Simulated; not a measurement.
# Phonon sideband, S = 26.3

A model of a colour centre with displaced harmonic modes; the modes are chosen for illustration and stand for no material. The left panel shows one vibration and how strongly an electronic transition excites it, the right one the spectrum that follows, at 150 K, 400 K and 600 K. The transition without any vibration lies at 2.935 eV (dashed).

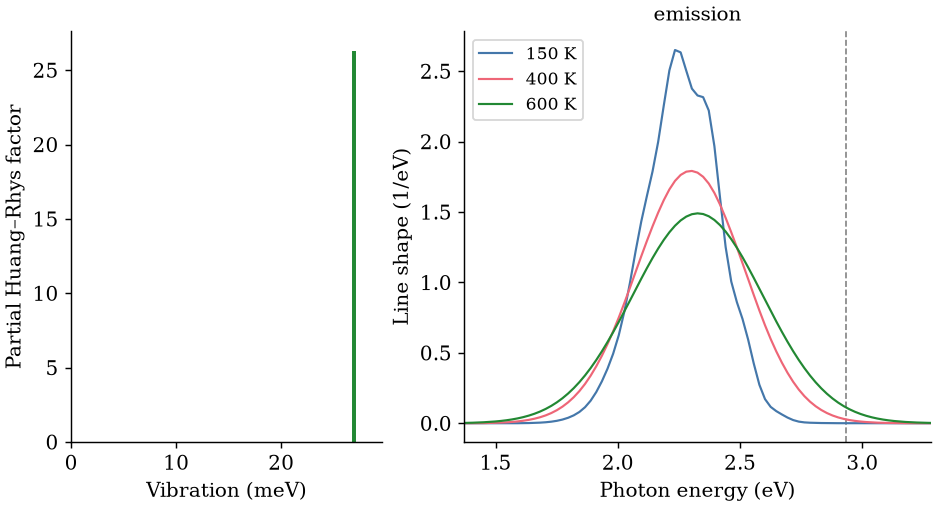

The Huang–Rhys factor is 26.30, the mean number of quanta that the transition leaves behind at low temperature, and the relaxation energy 0.71 eV. At absolute zero the zero-phonon line has a share exp(−26.30) = 3.8 × 10⁻¹² of the line shape, before the factor of the photon energy that emission and absorption add, so the spectrum is all sideband. From 150 K to 600 K the emission's width at half height goes from 322 to 598 meV.

Unless a measurement is named, the values are calculated.

Measured cost: 1.5 s on 1 thread of Arm Neoverse N1, shared host (sum-sidebands (post-processing)).
